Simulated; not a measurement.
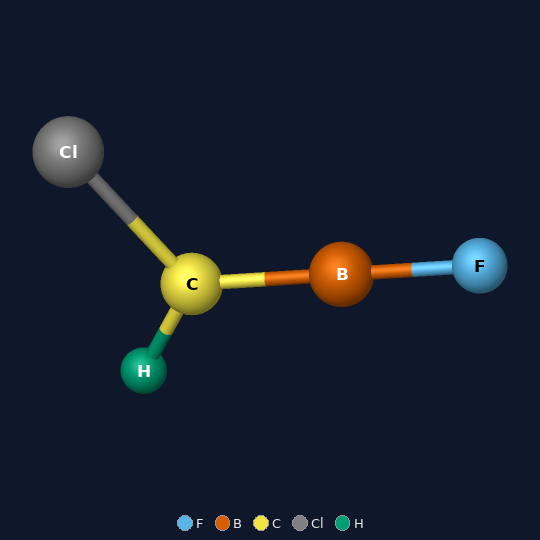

The geometry was computed by an optimisation with PBE0-D4/def2-TZVP. No frequency run is at hand to confirm it as a minimum. Properties computed with RKS PBE0-D4/def2-TZVPP.

Q: What is the LUMO energy (Kohn–Sham orbital)?

A: −1.54 eV.

Q: What is the HOMO energy (Kohn–Sham orbital)?

A: −6.37 eV.

The PBE0-D4/def2-TZVPP run behind this (5 atoms in its input) took 2.9 s of wall time on 2 threads of Arm Neoverse N1. The host was shared, and the program was a development build.
